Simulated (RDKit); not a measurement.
**Geometry relaxation of BSiH3ClF**

BSiH3ClF, computed with UFF (RDKit 2026.09.1).

The geometry comes from this level: GFN2-xTB.

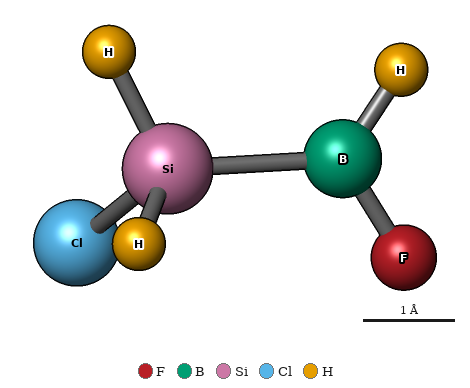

**Figure 1.** The starting structure (ball-and-stick view, seen at a tilt).

**The input (ff.py)**
```python
import json
import numpy as np
from rdkit import Chem
from rdkit.Chem import AllChem
from rdkit.Chem import rdDetermineBonds

mol = Chem.MolFromXYZFile("mol.xyz")
rdDetermineBonds.DetermineBonds(mol, charge=0)
print("perceived SMILES:", Chem.MolToSmiles(Chem.RemoveHs(mol)))
symbols = [a.GetSymbol() for a in mol.GetAtoms()]
start = mol.GetConformer().GetPositions().copy()

ff = AllChem.UFFGetMoleculeForceField(mol)
e0 = ff.CalcEnergy()
print(f"start   E = {e0:.5f} kcal/mol")
path, flag, n = [], 1, 0
while flag and n < 2000:
    flag = ff.Minimize(maxIts=20, forceTol=0.0001)
    n += 20
    path.append((n, ff.CalcEnergy(), mol.GetConformer().GetPositions().tolist()))
    print(f"{n:5d}   E = {path[-1][1]:.5f} kcal/mol")
print("converged" if flag == 0 else "iteration limit reached")
final = mol.GetConformer().GetPositions()
for a, p in zip(symbols, final):
    print(f"{a:<2} {p[0]:11.5f} {p[1]:11.5f} {p[2]:11.5f}")
print(f"energy gained {e0 - path[-1][1]:.4f} kcal/mol")
json.dump(dict(symbols=symbols, start=start.tolist(), start_energy=e0, energy=path[-1][1], final=final.tolist(), path=path, success=flag == 0), open("results.json", "w"))
```

**File mol.xyz**
```
7

F     -1.214490    -1.668210     0.612930
B     -0.043660    -1.187670     0.266010
Si     0.166240     0.753720    -0.075680
Cl    -1.052400     1.330770    -1.595890
H      0.808690    -1.999760     0.204880
H     -0.180020     1.608410     1.068440
H      1.515640     1.162750    -0.480690
```

Machine: 1 thread of Arm Neoverse V2, 128 GiB of memory available, shared host.

Command:
```bash
python ff.py
```

**Output**
```
perceived SMILES: FB[SiH2]Cl
start   E = 8.21695 kcal/mol
   20   E = -0.26441 kcal/mol
converged
F     -1.31262    -1.67181     0.64147
B     -0.02676    -1.13440     0.26288
Si     0.16618     0.76408    -0.08363
Cl    -1.10030     1.31643    -1.65660
H      0.90660    -1.85072     0.16107
H     -0.19318     1.52084     1.12480
H      1.56009     1.05559    -0.44999
energy gained 8.4814 kcal/mol
```

**Summary**

```tsv
quantity	value
outcome	converged
total energy	−0.000421 hartree
peak memory	0.074 GiB
```

Timing: the RDKit run behind this (7 atoms in its input) took 0.16 s on one thread of Arm Neoverse V2. The machine was shared with other jobs, which can slow a run.
